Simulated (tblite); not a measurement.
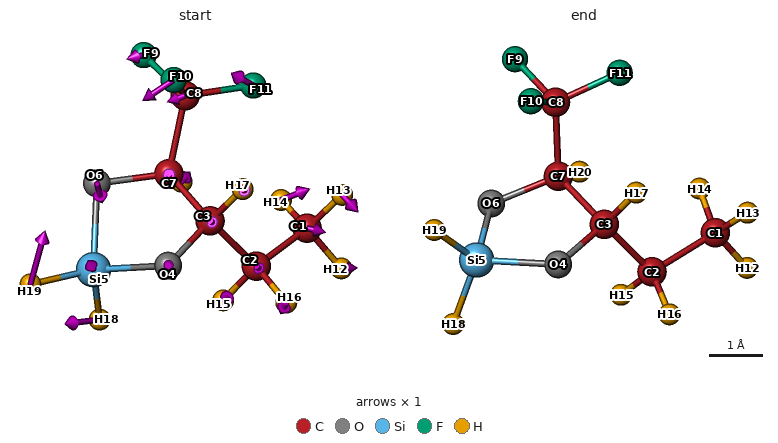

The structure of C₅H₉F₃O₂Si before (left) and after (right) a relaxation, at one scale. The purple arrows give the displacements, at their true length.

Style: ball-and-stick. Shown at a tilt.

These are results of GFN2-xTB geometry optimisation, gas phase in tblite 0.8.0, not measurements. 

### Describe what moved and what it gained.

The largest move after the best rigid fit is that of H19, 1.19 Å. Largest moves by element: H 1.19 Å, F 0.73 Å, O 0.61 Å, C 0.39 Å, Si 0.33 Å. Among the contacts that change: C3–C7 1.469 → 1.554 Å, O4–Si5 1.715 → 1.635 Å, Si5–O6 1.722 → 1.653 Å, C8–F9 1.397 → 1.337 Å. Among the angles between lasting bonds that change: Si5–O6–C7 100.8° → 111.9°, C3–O4–Si5 102.9° → 113.6°, H18–Si5–H19 110.5° → 119.0°. Among other motions, torsion angles change about Si5–O6 by about 45°, O6–C7 by about 45°, O4–Si5 by about 30°. The energy falls by 115.3 kJ/mol in 104 geometry steps. The run took 0.98 s on 1 thread of Arm Neoverse V1, with other jobs on the host.
